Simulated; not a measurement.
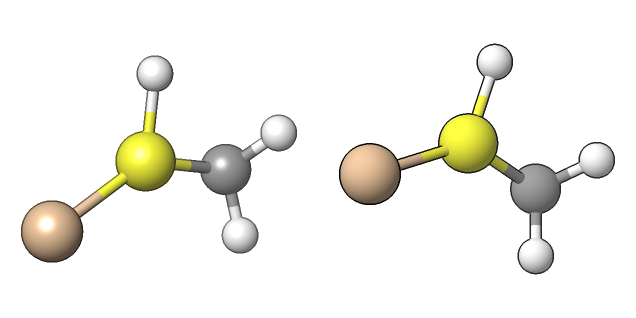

The same structure drawn twice, from different directions. Colours: carbon grey, silicon light orange, sulfur yellow, hydrogen white.

The species has charge −1 and is a spin singlet. The computed structure is the end point of a PBE-D4/def2-SVPD optimisation. No frequency run is at hand to confirm it as a minimum.

Q: What is the molecular formula?

A: CH₃SSi⁻, 6 atoms: 1 carbon, 3 hydrogen, 1 sulfur and 1 silicon.

Q: How many bonds of each kind are drawn?

A: 2 C–H, 1 S–Si, 1 C–S, 1 S–H. Sticks follow a distance rule.

Q: Give the symmetry (Schoenflies symbol).

A: C1.

Q: How many sets of symmetry-equivalent atoms are there?

A: 6: 1 C, 1 Si, 1 S, 1 H, 1 H, 1 H.

The run behind this (6 atoms in its input) took 20 s of wall time on 2 threads of Arm Neoverse V2. The host was shared, and the program was a development build.
